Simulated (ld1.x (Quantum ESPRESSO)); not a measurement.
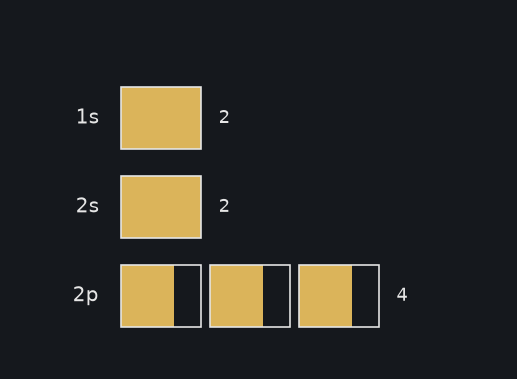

The valence shells of the reference configuration: a box for each of the 2l + 1 orbitals, shaded by the share of the shell that is filled, with the electron count at the right.

# Pseudopotential generation, with input and output: O

Oxygen (O, Z = 8), core none, reference valence 1s2 2s2 2p4, valence charge 8. Level asked for: PAW potential, PBEsol, scalar-relativistic, made with ld1.x (Quantum ESPRESSO) 7.5.

**Input**
```
 &input
   title='O', zed=8., rel=1, dft='PBESOL', iswitch=3,
   config='[He] 2s2 2p4',
   nld=2, rlderiv=1.60, eminld=-40.0, emaxld=5.0, deld=0.1
 /
 &inputp
   pseudotype=3, lpaw=.true., tm=.true., lloc=-1, rcloc=1.00,
   nlcc=.false.,
   which_augfun='PSQ', rmatch_augfun=0.45,
   file_pseudopw='O.UPF', file_wfcaegen='ae.wfc', file_wfcncgen='nc.wfc', file_beta='beta', file_chi='chi', file_wfcusgen='us.wfc'
 /
4
1S  1  0   2.00   0.00  0.40  0.40  0.0
2S  2  0   2.00   0.00  0.40  0.40  0.0
2P  2  1   4.00   0.00  1.05  1.45  0.0
2P  2  1   0.00  -0.15  1.05  1.45  0.0
 &test
   configts(1)='1s2 2s2 2p4'
 /
```

Launched with:
```bash
ld1.x < O.in > O.out
```

**Log**
```
     Program LD1 v.7.5
     --------------------------- All-electron run ----------------------------

     O
     scalar relativistic calculation

     atomic number is  8.00
     dft =PBESOL   lsd =0 sic =0 latt =0  beta=0.20 tr2=1.0E-14
     Exchange-correlation= PBESOL
                           (   1   4  10   8   0   0   0)
     mesh =1095 r(mesh) =  99.04343 a.u. xmin = -7.00 dx = 0.01250
     1 Ry =  13.60569312 eV, c = 137.03599908

     n l     nl                  e(Ry)          e(Ha)          e(eV)
     1 0     1S 1( 2.00)       -37.6881       -18.8440      -512.7722
     2 0     2S 1( 2.00)        -1.7499        -0.8749       -23.8085
     2 1     2P 1( 4.00)        -0.6596        -0.3298        -8.9741

     final scf error:  7.2E-15 reached in  21 iterations

     Etot =    -149.497955 Ry,     -74.748978 Ha,   -2034.023303 eV

     Ekin =     149.220136 Ry,      74.610068 Ha,    2030.243383 eV
     Encl =    -355.466522 Ry,    -177.733261 Ha,   -4836.368412 eV
     Eh   =      72.766102 Ry,      36.383051 Ha,     990.033250 eV
     Exc  =     -16.017671 Ry,      -8.008836 Ha,    -217.931523 eV

     normalization and overlap integrals

     s(1S/1S) =  1.000000  <r> =   0.1999  <r2> =    0.0540  r(max) =   0.1298
     s(2S/2S) =  1.000000  <r> =   1.1424  <r2> =    1.5888  r(max) =   0.8677
     s(2P/2P) =  1.000000  <r> =   1.2653  <r2> =    2.1329  r(max) =   0.8151

     ------------------------ End of All-electron run ------------------------

     --------------------- Generating PAW atomic setup --------------------

      Generating local potential from pseudized AE potential:
      Matching radius rcloc =   1.0000

      Local pseudo, rcloc= 0.996 Estimated cut-off energy=    24.61 Ry

      Computing core charge for PAW:
      Integrated core pseudo-charge :   0.00
      Wfc-us  2P rcutus= 1.449  Estimated cut-off energy=    37.35 Ry
      Wfc-us  2P rcutus= 1.449  Estimated cut-off energy=    40.09 Ry

 %%%%%%%%%%%%%%%%%%%%%%%%%%%%%%%%%%%%%%%%%%%%%%%%%%%%%%%%%%%%%%%%%%%%%%%%%%%%%%
     Error in routine invmat (1):
     error in DGETRF
 %%%%%%%%%%%%%%%%%%%%%%%%%%%%%%%%%%%%%%%%%%%%%%%%%%%%%%%%%%%%%%%%%%%%%%%%%%%%%%

     stopping ...
```

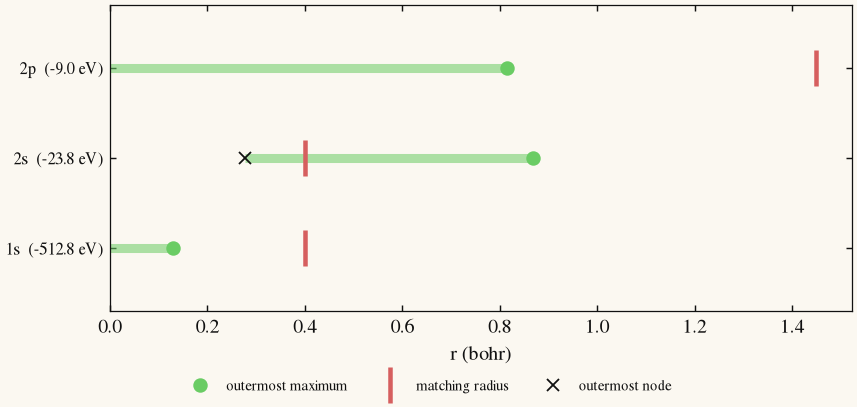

Outer shells of the all-electron reference atom: each bar runs from the outermost node (or the nucleus) to the outermost maximum of u(r); the tick is the radius chosen for the pseudo-wave. Shells without a tick have no pseudo-wave of their own. Levels, nodes and maxima are from ld1.x, scalar-relativistic.

- Radii against the shells: 1s: 0.40 bohr, outside the maximum; 2s: 0.40 bohr, between node and maximum; 2p: 1.45 bohr, outside the maximum.

**What the run reported**

| quantity | value |
| --- | --- |
| outcome | ended with an error |
| hardware | 1 CPU thread, shared host |

**What went wrong**

The generator stopped with the message “invmat: error in DGETRF”. In words: the matrix B = ⟨φ|χ⟩ of the projectors is singular.

The run behind this lasted 0.06 s of wall time on one thread (processor not recorded).
